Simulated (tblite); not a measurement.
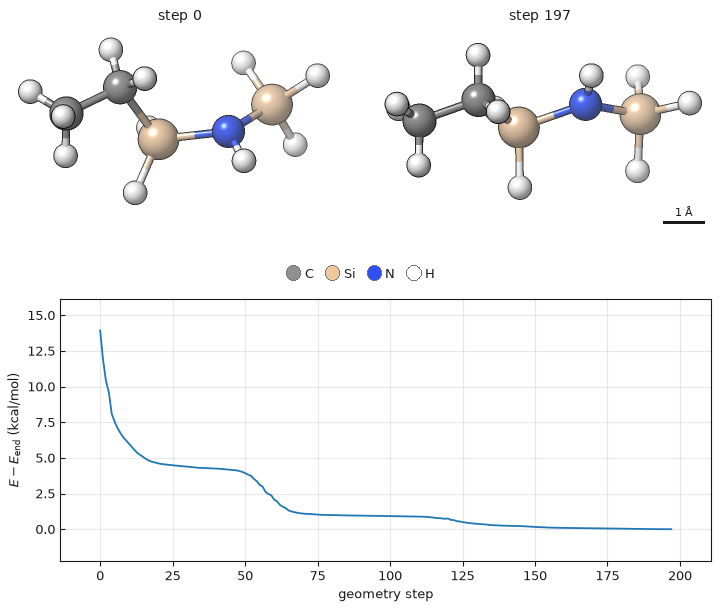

First and last geometry of a relaxation of C₂H₁₁NSi₂, with the history of the run. The picture is a ball-and-stick view, seen at a tilt.

The calculation used GFN2-xTB geometry optimisation, gas phase (tblite 0.8.0). 

What do the curves and the structures tell?

It converged. An H atom moves most after the best rigid fit: 2.11 Å. By element the largest moves are H 2.11 Å, N 0.75 Å, C 0.52 Å, Si 0.36 Å. Among the contacts that change: N–Si 1.782 → 1.731 Å, H–Si 1.493 → 1.464 Å, N–Si 1.754 → 1.730 Å, C–Si 1.875 → 1.899 Å. Among the angles between lasting bonds that change: Si–N–Si 115.5° → 128.1°, N–Si–H 115.2° → 106.8°, C–Si–H 105.5° → 111.2°. Among other motions, groups turn about C–C by about 60°, C–Si by about 35°. Over 197 geometry steps the energy falls by 13.9 kcal/mol. Cost: 0.89 s on 1 thread of Arm Neoverse V2, on a shared host.

```json
{"step": "0", "E − E(0), kcal/mol": "0.00"}
{"step": "1", "E − E(0), kcal/mol": "-2.05"}
{"step": "2", "E − E(0), kcal/mol": "-3.52"}
{"step": "3", "E − E(0), kcal/mol": "-4.33"}
{"step": "4", "E − E(0), kcal/mol": "-5.85"}
{"step": "5", "E − E(0), kcal/mol": "-6.40"}
{"step": "6", "E − E(0), kcal/mol": "-6.83"}
{"step": "7", "E − E(0), kcal/mol": "-7.19"}
{"step": "8", "E − E(0), kcal/mol": "-7.49"}
{"step": "9", "E − E(0), kcal/mol": "-7.72"}
{"step": "10", "E − E(0), kcal/mol": "-7.94"}
{"step": "20", "E − E(0), kcal/mol": "-9.31"}
{"step": "30", "E − E(0), kcal/mol": "-9.54"}
{"step": "40", "E − E(0), kcal/mol": "-9.68"}
{"step": "49", "E − E(0), kcal/mol": "-9.91"}
{"step": "59", "E − E(0), kcal/mol": "-11.54"}
{"step": "69", "E − E(0), kcal/mol": "-12.81"}
{"step": "79", "E − E(0), kcal/mol": "-12.94"}
{"step": "89", "E − E(0), kcal/mol": "-12.98"}
{"step": "99", "E − E(0), kcal/mol": "-13.01"}
{"step": "108", "E − E(0), kcal/mol": "-13.04"}
{"step": "118", "E − E(0), kcal/mol": "-13.17"}
{"step": "128", "E − E(0), kcal/mol": "-13.52"}
{"step": "138", "E − E(0), kcal/mol": "-13.67"}
{"step": "148", "E − E(0), kcal/mol": "-13.75"}
{"step": "158", "E − E(0), kcal/mol": "-13.83"}
{"step": "167", "E − E(0), kcal/mol": "-13.85"}
{"step": "177", "E − E(0), kcal/mol": "-13.89"}
{"step": "187", "E − E(0), kcal/mol": "-13.92"}
{"step": "197", "E − E(0), kcal/mol": "-13.93"}
```
